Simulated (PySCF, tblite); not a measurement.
# C3H8GeO3Si2: geometry, infrared bands and NMR shifts

What infrared bands and NMR shifts should C3H8GeO3Si2 (`C#C[SiH2][O][Ge@@H]([CH]=O)[O][SiH3]`) show?

Computed with tblite 0.8.0 and PySCF 2.14.0, with density-fitted response routines of our own, on a single molecule in the gas phase. Atoms count from 0, in the outputs and in this text.

### 1 Starting geometry

17 atoms, charge 0, multiplicity 1; geometry from: force field or distance geometry start.

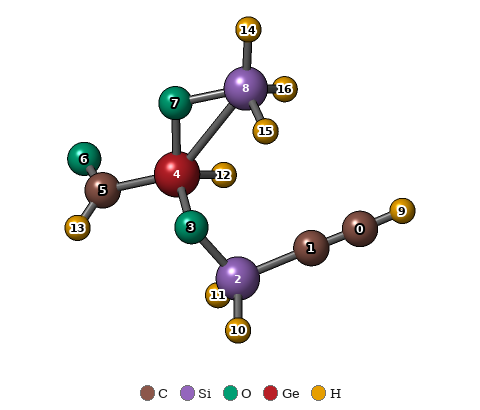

As it starts; carbon brown, silicon purple, oxygen teal, germanium red, hydrogen amber, atoms numbered; sticks join atoms by distance.

### 2 Relaxing the molecule with GFN2-xTB

What the job is given:

```
{"job": {"kind": "relax", "xc": "GFN2-xTB", "basis": "xTB"}, "charge": 0, "multiplicity": 1}
C      2.497800     2.014600     0.071200
C      2.224900     0.887600     0.375200
Si     1.837700    -0.829600     0.858800
O      0.208100    -0.899400     1.422800
Ge    -0.850700    -0.834900    -0.010400
C     -1.435000    -2.610600    -0.455700
O     -2.178900    -2.789100    -1.401100
O     -2.278900     0.180200     0.351400
Si    -1.688100     1.780900     0.487100
H      2.711400     3.012800    -0.198400
H      2.735300    -1.247200     1.929600
H      2.022500    -1.729100    -0.291300
H     -0.126100    -0.251600    -1.252400
H     -1.086100    -3.452100     0.137800
H     -2.819400     2.696400     0.776800
H     -0.722300     1.875100     1.598300
H     -1.059100     2.207900    -0.771100
```

The run is started by

```bash
$ OMP_NUM_THREADS=1 python probes_run.py task.json out
```

This one command runs all jobs of the session in turn.

Standard output:

```text
step      E/eV     max force
  0    -764.35997    2.100
  1    -764.51165    2.385
  2    -764.63590    1.260
  3    -764.68108    1.468
  4    -764.77599    0.719
  5    -764.82227    0.623
  6    -764.87993    0.508
  7    -764.90619    0.506
  8    -764.94167    0.370
  9    -764.96718    0.457
 10    -765.00185    0.600
 11    -765.03795    0.623
 12    -765.07864    0.511
 13    -765.11018    0.415
 14    -765.12959    0.341
 15    -765.14945    0.350
 16    -765.17032    0.333
 17    -765.18562    0.436
 18    -765.19837    0.350
 19    -765.21115    0.304
 20    -765.22655    0.393
 21    -765.25025    0.482
 22    -765.27849    0.582
 23    -765.29948    0.389
 24    -765.31269    0.239
 25    -765.32089    0.207
 26    -765.32909    0.267
 27    -765.33908    0.323
 28    -765.34873    0.316
 29    -765.35787    0.183
 30    -765.36413    0.221
 31    -765.37053    0.208
 32    -765.37659    0.176
 33    -765.38187    0.276
 34    -765.38670    0.247
 35    -765.39317    0.315
 36    -765.40022    0.274
 37    -765.40737    0.209
 38    -765.41449    0.211
 39    -765.42032    0.184
 40    -765.42470    0.171
 41    -765.42845    0.146
 42    -765.43225    0.141
 43    -765.43692    0.224
 44    -765.44163    0.207
 45    -765.44638    0.135
 46    -765.44893    0.100
 47    -765.45006    0.109
 48    -765.45235    0.125
 49    -765.45454    0.151
 50    -765.45656    0.117
 51    -765.45782    0.072
 52    -765.45867    0.068
 53    -765.45940    0.077
 54    -765.46020    0.098
 55    -765.46117    0.100
 56    -765.46228    0.073
 57    -765.46325    0.069
 58    -765.46386    0.053
 59    -765.46428    0.048
 60    -765.46479    0.060
 61    -765.46564    0.073
 62    -765.46674    0.072
 63    -765.46780    0.071
 64    -765.46866    0.066
 65    -765.46951    0.072
 66    -765.47056    0.091
 67    -765.47179    0.091
 68    -765.47295    0.086
 69    -765.47414    0.105
 70    -765.47561    0.127
 71    -765.47714    0.095
 72    -765.47822    0.070
 73    -765.47886    0.048
 74    -765.47933    0.051
 75    -765.47993    0.063
 76    -765.48077    0.082
 77    -765.48184    0.078
 78    -765.48295    0.075
 79    -765.48424    0.144
 80    -765.48555    0.090
 81    -765.48761    0.124
 82    -765.48958    0.100
 83    -765.49074    0.094
 84    -765.49155    0.059
 85    -765.49232    0.070
 86    -765.49290    0.067
 87    -765.49348    0.055
 88    -765.49412    0.047
 89    -765.49464    0.042
 90    -765.49497    0.035
 91    -765.49520    0.031
 92    -765.49539    0.036
 93    -765.49556    0.034
 94    -765.49573    0.030
 95    -765.49591    0.040
 96    -765.49611    0.052
 97    -765.49639    0.046
 98    -765.49673    0.054
 99    -765.49694    0.033
100    -765.49708    0.030
101    -765.49721    0.033
102    -765.49742    0.038
103    -765.49779    0.057
104    -765.49827    0.056
105    -765.49863    0.037
106    -765.49875    0.068
107    -765.49880    0.072
108    -765.49885    0.022
109    -765.49891    0.034
110    -765.49902    0.055
111    -765.49920    0.037
112    -765.49927    0.021
113    -765.49934    0.023
114    -765.49942    0.040
115    -765.49959    0.057
116    -765.49991    0.063
117    -765.50037    0.060
118    -765.50078    0.045
119    -765.50096    0.020
120    -765.50100    0.017
121    -765.50103    0.016
122    -765.50108    0.017
123    -765.50116    0.019
124    -765.50125    0.031
125    -765.50132    0.015
126    -765.50136    0.028
127    -765.50139    0.014
128    -765.50143    0.017
129    -765.50145    0.016
130    -765.50148    0.017
131    -765.50150    0.016
132    -765.50154    0.016
133    -765.50159    0.017
134    -765.50163    0.016
135    -765.50167    0.018
136    -765.50171    0.021
137    -765.50179    0.027
138    -765.50191    0.029
139    -765.50206    0.030
140    -765.50220    0.027
141    -765.50232    0.028
142    -765.50243    0.025
143    -765.50254    0.032
144    -765.50265    0.029
145    -765.50275    0.031
146    -765.50285    0.029
147    -765.50295    0.030
148    -765.50306    0.032
149    -765.50313    0.019
150    -765.50317    0.015
151    -765.50319    0.011
152    -765.50321    0.013
153    -765.50323    0.012
154    -765.50325    0.017
155    -765.50328    0.016
156    -765.50331    0.012
157    -765.50333    0.011
158    -765.50334    0.009
```

Relaxation path: (not every step is listed)

```
step  energy from step 0 (eV)  largest force (eV/Å)
   0                   0.0000                2.1005
   1                  -0.1517                2.3849
   2                  -0.2759                1.2604
   3                  -0.3211                1.4685
   4                  -0.4160                0.7187
   5                  -0.4623                0.6229
   6                  -0.5200                0.5084
   7                  -0.5462                0.5058
   8                  -0.5817                0.3700
  22                  -0.9185                0.5822
  36                  -1.0403                0.2735
  50                  -1.0966                0.1171
  64                  -1.1087                0.0659
  78                  -1.1230                0.0753
  92                  -1.1354                0.0362
 106                  -1.1388                0.0675
 120                  -1.1410                0.0168
 134                  -1.1417                0.0164
 148                  -1.1431                0.0318
 153                  -1.1433                0.0121
 154                  -1.1433                0.0174
 155                  -1.1433                0.0163
 156                  -1.1433                0.0124
 157                  -1.1434                0.0112
 158                  -1.1434                0.0095
```

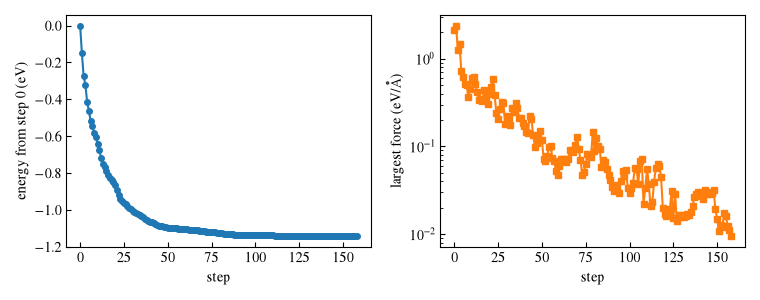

Energy and largest force along the relaxation.

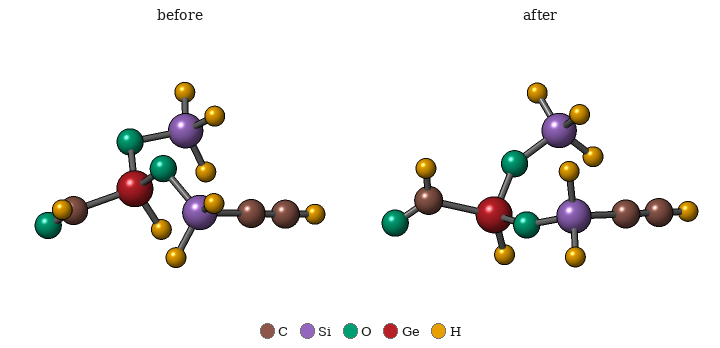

Before and after, at one scale.

Close pairs (by a distance rule), those that changed most:

```
   bond  before (Å)  after (Å)  change (Å)
Ge4–Si8       2.791      3.232      +0.441
 Ge4–C5       1.922      2.021      +0.100
 Si2–O3       1.726      1.635      -0.091
 O7–Si8       1.712      1.632      -0.080
 Ge4–O7       1.789      1.734      -0.056
 O3–Ge4       1.783      1.731      -0.052
Ge4–H12       1.552      1.519      -0.032
 C1–Si2       1.826      1.855      +0.029
```

The final coordinates are the input of the step that follows.

### 3 Infrared spectrum with GFN2-xTB

What the job is given:

```
{"job": {"kind": "ir", "xc": "GFN2-xTB", "basis": "xTB"}, "charge": 0, "multiplicity": 1}
C      2.511336     2.238363     0.102864
C      2.317449     1.087132     0.391977
Si     1.979493    -0.686300     0.816719
O      0.734997    -1.273062    -0.066043
Ge    -0.818576    -1.046265    -0.794156
C     -1.929794    -2.669386    -0.329018
O     -2.369054    -3.449656    -1.115893
O     -1.576653     0.275889     0.031974
Si    -1.405963     1.729335     0.753556
H      2.688983     3.245082    -0.148935
H      1.614696    -0.777295     2.234650
H      3.091084    -1.540818     0.399104
H     -0.563538    -0.638906    -2.235486
H     -2.112521    -2.790550     0.760976
H     -2.792903     2.049908     1.087248
H     -0.557541     1.584998     1.936916
H     -0.818492     2.673561    -0.197665
```

Standard output:

```text
mode    cm-1     km/mol
  1      12.8      0.30
  2      32.4      3.36
  3      41.1      0.62
  4      47.8      2.52
  5      66.0      0.89
  6      76.3      1.76
  7      93.9      0.38
  8     100.3      8.45
  9     122.3     19.03
 10     147.3      8.53
 11     208.0      2.58
 12     220.6     28.71
 13     292.2      4.91
 14     312.2     22.21
 15     393.2     20.82
 16     403.9     42.95
 17     503.9     95.00
 18     529.0     22.18
 19     591.0    198.07
 20     603.9    193.14
 21     611.4     98.62
 22     618.9     62.98
 23     632.8     93.97
 24     648.8     17.44
 25     682.1     41.22
 26     685.1     21.78
 27     735.8     92.48
 28     745.9    223.61
 29     756.2    324.96
 30     771.5    120.16
 31     775.0    257.30
 32     815.9    418.41
 33     887.3    263.01
 34     938.4    655.40
 35    1300.5     95.52
 36    1742.7    397.23
 37    1835.4    288.42
 38    2194.2    258.35
 39    2206.6     45.50
 40    2233.1    429.25
 41    2237.2    305.19
 42    2246.1    232.97
 43    2260.2    130.80
 44    2673.1    104.55
 45    3349.7      0.62
```

The strongest bands and the atoms that carry them (share of the mass-weighted mode):

```
cm⁻¹  km/mol                                   atoms
 756   325.0                      H14 51 %, H16 21 %
 816   418.4  H14 27 %, H16 24 %, H15 24 %, Si8 13 %
 887   263.0                        O3 38 %, O7 30 %
 938   655.4    O7 43 %, O3 32 %, Si8 12 %, Si2 10 %
1743   397.2              C5 36 %, H12 34 %, O6 29 %
1835   288.4              H12 64 %, C5 20 %, O6 14 %
2233   429.2                      H16 49 %, H15 42 %
2237   305.2                                H11 88 %
```

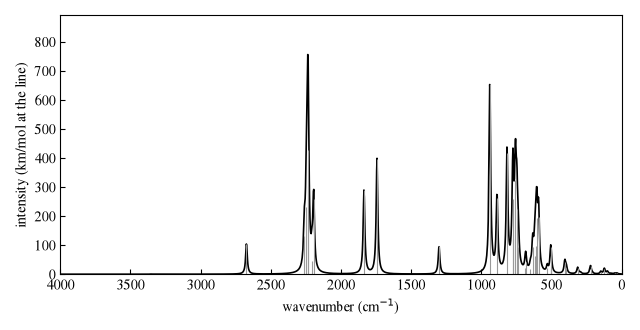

The infrared spectrum from these modes, unscaled. Lines are broadened to a width of 14 cm⁻¹ (Lorentzian).

### 4 Shielding tensors: PBE0/pcSseg-1

Same as in step 3 but for these lines:

```diff
@@ -1,2 +1,2 @@
-{"job": {"kind": "ir", "xc": "GFN2-xTB", "basis": "xTB"}, "charge": 0, "multiplicity": 1}
+{"job": {"kind": "nmr", "xc": "PBE0", "basis": "pcSseg-1"}, "charge": 0, "multiplicity": 1}
 C      2.511336     2.238363     0.102864
```

With the program's defaults for keys left out, this is: GIAO PBE0/pcSseg-1 NMR shielding, non-relativistic, gas phase.

Standard output:

```text
coarse grid: 71096 points
cycle   1  E = -2999.2873606112  dE =  5.253e-01  |g| = 1.573e+00  |ddm| = 4.113e+00
cycle   2  E = -2998.4682261650  dE =  8.191e-01  |g| = 2.596e+00  |ddm| = 2.664e+00
cycle   3  E = -2999.6221406202  dE = -1.154e+00  |g| = 3.640e-01  |ddm| = 1.941e+00
cycle   4  E = -2999.6424742491  dE = -2.033e-02  |g| = 1.585e-01  |ddm| = 2.563e-01
cycle   5  E = -2999.6460386584  dE = -3.564e-03  |g| = 5.781e-02  |ddm| = 1.186e-01
cycle   6  E = -2999.6466419891  dE = -6.033e-04  |g| = 7.795e-03  |ddm| = 4.621e-02
cycle   7  E = -2999.6466501994  dE = -8.210e-06  |g| = 2.706e-03  |ddm| = 7.661e-03
final grid: 147120 points
cycle   8  E = -2999.6467549105  dE =  3.403e-06  |g| = 4.745e-03  |ddm| = 5.376e-03
cycle   9  E = -2999.6467370230  dE =  1.789e-05  |g| = 9.951e-03  |ddm| = 9.020e-03
cycle  10  E = -2999.6467598368  dE = -2.281e-05  |g| = 8.784e-04  |ddm| = 6.209e-03
cycle  11  E = -2999.6467599860  dE = -1.492e-07  |g| = 1.408e-04  |ddm| = 7.008e-04
cycle  12  E = -2999.6467599900  dE = -3.981e-09  |g| = 3.723e-05  |ddm| = 1.067e-04
cycle  13  E = -2999.6467599902  dE = -2.328e-10  |g| = 7.530e-06  |ddm| = 2.513e-05
converged SCF energy = -2999.6467599902

GIAO shielding tensors (ppm)
atom      isotropic    diamagn.    paramagn.     s11        s22        s33       span
  0 C       82.483     261.463    -178.980     -1.095      4.914    243.630    244.725
  1 C       96.209     263.393    -167.184     -3.405      6.068    285.962    289.367
  2 Si     400.091     880.657    -480.566    356.316    388.940    455.017     98.701
  3 O      287.422     407.338    -119.916    243.586    276.107    342.572     98.986
  4 Ge    1428.460    2757.382   -1328.922   1344.411   1398.860   1542.111    197.699
  5 C      -39.427     253.531    -292.959   -120.331    -74.604     76.653    196.984
  6 O     -533.628     395.661    -929.289  -1453.827   -530.349    383.292   1837.120
  7 O      306.370     406.832    -100.462    239.607    309.703    369.800    130.192
  8 Si     382.940     881.479    -498.539    347.953    350.498    450.369    102.416
  9 H       29.586      33.714      -4.128     24.494     25.166     39.098     14.604
 10 H       26.254      29.767      -3.512     23.148     24.377     31.238      8.090
 11 H       26.369      27.682      -1.312     22.420     24.602     32.087      9.668
 12 H       26.180      29.378      -3.198     20.246     20.757     37.538     17.292
 13 H       20.163      27.866      -7.703     14.830     19.632     26.028     11.198
 14 H       26.313      29.650      -3.337     22.418     24.448     32.073      9.655
 15 H       26.201      32.243      -6.041     22.991     25.470     30.142      7.151
 16 H       26.324      32.345      -6.021     23.412     24.950     30.609      7.197
```

Run time: 2 min. Hardware: 1 thread of Arm Neoverse N1, shared host; peak memory 1.1 GiB.

The references, computed at this level on geometries of the same kind, shield at (ppm): 1H TMS 31.72, 13C TMS 186.9, 29Si TMS 349.2, 17O H2O 336.1, 73Ge GeMe4 1331. Their shielding less the atom's gives the shift. The references are single molecules in the gas phase, so shifts against H2O, NH3, PH3, H3PO4 or CFCl3 are not on the usual liquid scales and can be off by tens of ppm. Atoms listed in one row are averaged.

```
        atoms                               environment  σ (ppm)  δ (ppm)
           C5                           carbonyl carbon    -39.4    226.4
           C0                    terminal alkyne carbon     82.5    104.4
           C1                             alkyne carbon     96.2     90.7
          H13             hydrogen on a carbonyl carbon    20.16    11.55
          H12  hydrogen on a germanium bonded to C, 2 O    26.18     5.54
          H10      hydrogen on a silicon bonded to C, O    26.25     5.46
H14, H15, H16         hydrogen on a silicon bonded to O    26.28     5.44
          H11      hydrogen on a silicon bonded to C, O    26.37     5.35
           H9      hydrogen on a terminal alkyne carbon    29.59     2.13
          Si8                  silicon bonded to O, 3 H    382.9    -33.8
          Si2               silicon bonded to C, O, 2 H    400.1    -50.9
           O6                           carbonyl oxygen   -533.6    869.7
           O3                   oxygen bonded to Ge, Si    287.4     48.7
           O7                   oxygen bonded to Ge, Si    306.4     29.7
          Ge4             germanium bonded to C, 2 O, H     1428      -98
```

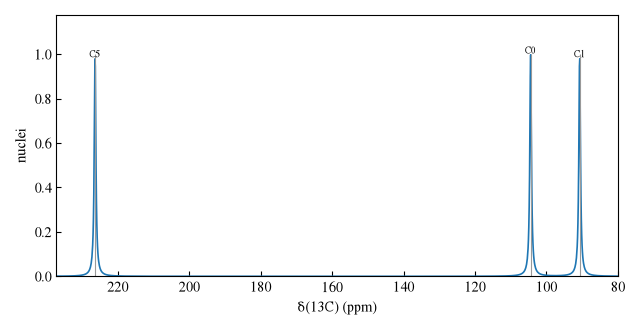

13C lines at the computed shifts, without couplings. Lines are broadened to a width of 0.54 ppm (Lorentzian).

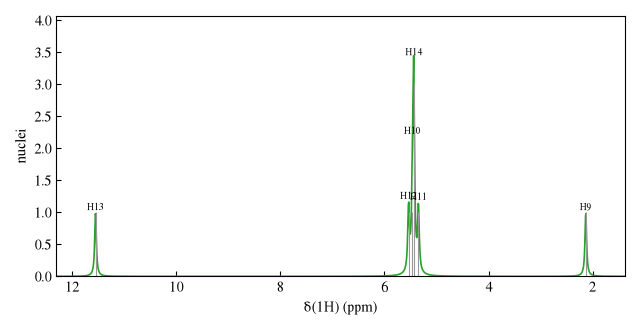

1H lines at the computed shifts, without couplings. Lines are broadened to a width of 0.04 ppm (Lorentzian).

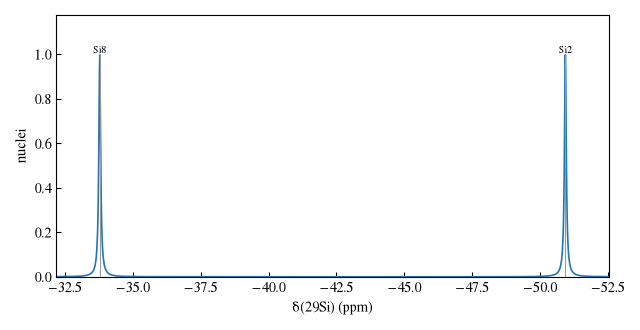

29Si lines at the computed shifts, without couplings. Lines are broadened to a width of 0.08 ppm (Lorentzian).

Charges from the same density, by scheme (e):

```
atoms  Mulliken    IAO  Hirshfeld  ESP fit
   C0     -0.16  -0.17      -0.07    -0.33
   C1     -0.23  -0.36      -0.15    -0.16
  Si2      0.90   1.02       0.41     0.58
   O3     -0.86  -0.86      -0.33    -0.47
  Ge4      1.22   1.15       0.53     0.62
   C5     -0.02   0.04       0.07     0.30
   O6     -0.31  -0.33      -0.20    -0.38
   O7     -0.86  -0.86      -0.33    -0.50
  Si8      0.73   0.88       0.37     0.58
```

Mulliken charges:

C0 -0.16; C1 -0.23; Si2 0.90; O3 -0.86; Ge4 1.22; C5 -0.02; O6 -0.31; O7 -0.86; Si8 0.73; H9 0.07; H10 -0.11; H11 -0.11; H12 -0.01; H13 0.11; H14 -0.12; H15 -0.12; H16 -0.12

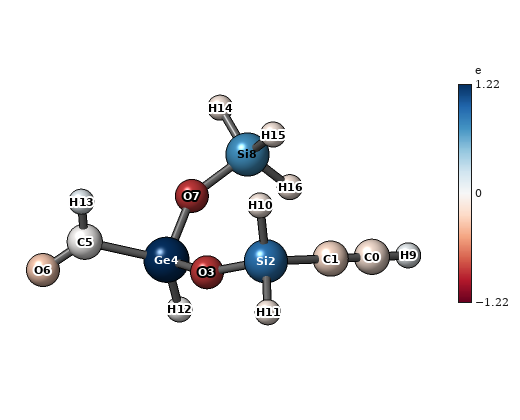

Mulliken charges, as colours on the atoms.

Mayer bond orders: C0–C1 2.54, C1–Si2 0.90, Si2–O3 0.96, O3–Ge4 0.73, Ge4–C5 0.82, C5–O6 1.98, Ge4–O7 0.75, O7–Si8 0.93.

The fields below are evaluated on a grid from the run's orbitals.

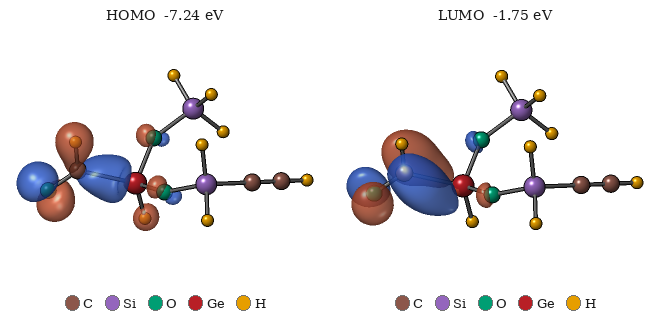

PBE0/pcSseg-1 orbitals near the gap, drawn at the value that encloses 70 % of each; the two colours are the two signs.

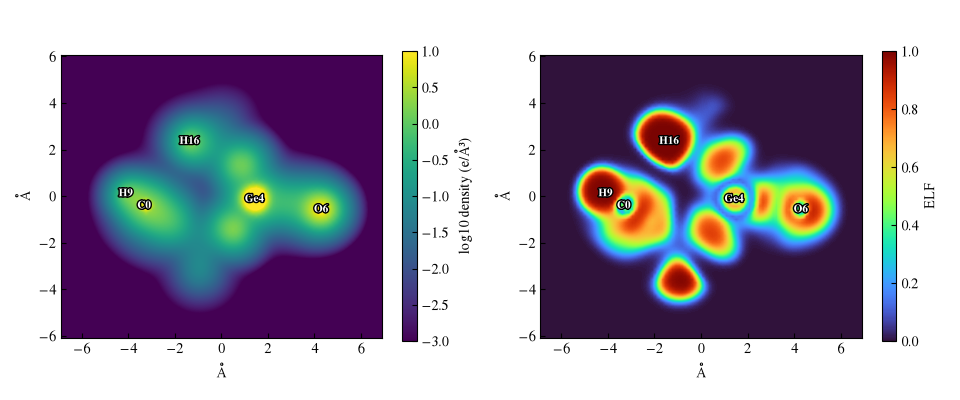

Density (left) and ELF (right) in a plane through or near 5 of the atoms.

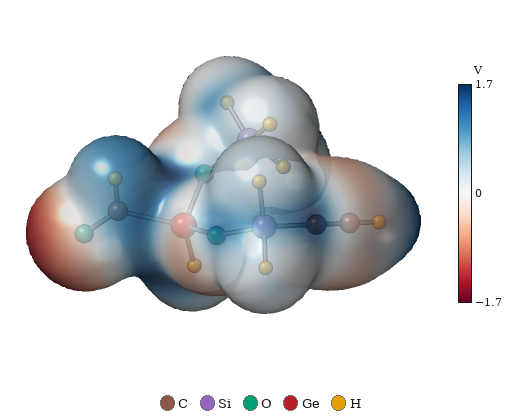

The potential that a unit positive charge feels on the 0.002 e/bohr³ surface, from -1.25 V near O6 to 1.70 V near H9.

### 5 Results

| quantity | value |
| --- | --- |
| strongest single infrared mode (GFN2-xTB) | 938 cm⁻¹, 655 km/mol |
| zero-point energy (GFN2-xTB) | 56.3 kcal/mol |
| 13C shifts against TMS (PBE0/pcSseg-1) | 226.4, 104.4, 90.7 ppm |
| 1H shifts against TMS (PBE0/pcSseg-1, means over atoms taken as alike) | 11.55, 5.54, 5.46, 5.44, 5.35, 2.13 ppm |
| 29Si shifts against TMS (PBE0/pcSseg-1) | -33.8, -50.9 ppm |
| 17O shifts against H2O (PBE0/pcSseg-1) | 869.7, 48.7, 29.7 ppm |
| 73Ge shifts against GeMe4 (PBE0/pcSseg-1) | -98 ppm |
| surface potential, least and greatest | -1.25 V and 1.70 V |

In words: The optimisation took 158 steps and gained 1.143 eV; among the close pairs (by a distance rule), Ge4–Si8 changed most, from 2.791 to 3.232 Å. All 45 modes are real, so the xTB geometry is a minimum. The strongest single mode, at 938 cm⁻¹, moves mainly O7 and O3. Unscaled tight-binding wavenumbers are off by several per cent, some by more. Its intensities can rank the bands wrongly. At PBE0/pcSseg-1: The widest tensor belongs to O6: span 1837 ppm, with a paramagnetic part of -929 ppm. At PBE0/pcSseg-1, counted by nearest atom on the grid, the HOMO lies on O6 46 %; H13 14 %, the LUMO on C5 41 %; O6 30 %. Spin-orbit coupling is left out, which matters for shieldings and couplings at and beside the heavy atoms.
